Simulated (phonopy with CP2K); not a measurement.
# How the atoms of ReS₂ vibrate

A single layer of ReS₂ with a hexagonal cell, 3.0 Å from its lowest to its highest nuclei. Drawn are two of the zone-centre modes. The arrows give direction and relative size of each atom's displacement. Modes computed with LDA in CP2K and phonopy by finite displacements in a 1 × 1 × 1 supercell (15 × 15 × 1 k-points for the unit cell).

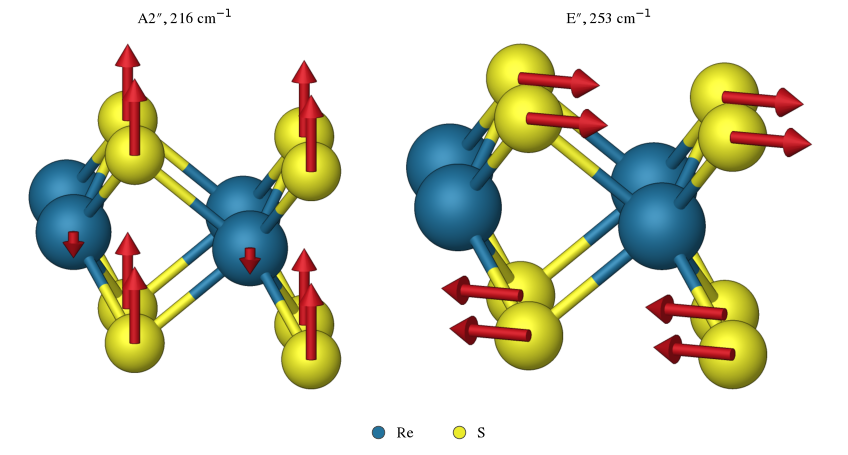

- The A2″ mode at 216 cm⁻¹: S has 74 % of the kinetic energy.
- The E″ mode at 253 cm⁻¹ is twofold, so the motion can also point elsewhere; in it only S atoms move.

Measured cost: 93 s on 2 threads of Arm Neoverse V1, shared host (CP2K, forces on displaced supercells, LDA, ReS2, 3 atoms, k-mesh 15×15×1, basis DZVP-MOLOPT-SR-GTH, supercell 1×1×1).
